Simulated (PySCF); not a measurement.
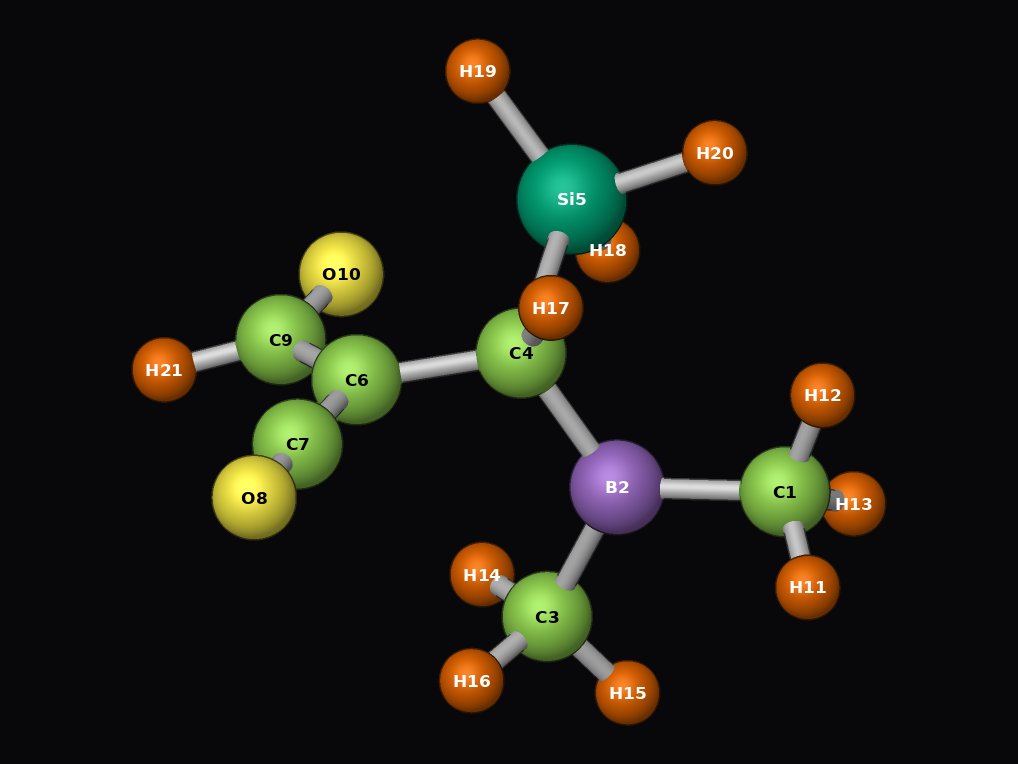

Computed geometry: GFN2-xTB optimisation. No frequency run is at hand to confirm it as a minimum. Properties computed with GIAO PBE0/pcSseg-1 NMR shielding, non-relativistic, gas phase (PySCF 2.14.0). Principal shieldings σ11 ≤ σ22 ≤ σ33, span Ω = σ33 − σ11, skew κ = 3(σiso − σ22)/Ω.

Give the shielding tensors of the Si atoms.

| atom | σ11 | σ22 | σ33 | σiso | Ω | κ |
| --- | --- | --- | --- | --- | --- | --- |
| Si5 | 399.5 | 409.6 | 488.4 | 432.5 | 88.9 | 0.77 |

Shieldings and span in ppm.

The geometry is semi-empirical. Around B, Si such bond lengths and angles can be off by a tenth of an ångström or more and by several degrees, and values that hang on the shape move with them.

Timing: the PBE0/pcSseg-1 NMR shielding run behind this (21 atoms in its input) took 54 s (wall time) on one thread of Arm Neoverse V2, with a peak memory of 1.1 GiB. The host was shared with other jobs, which can slow a run.
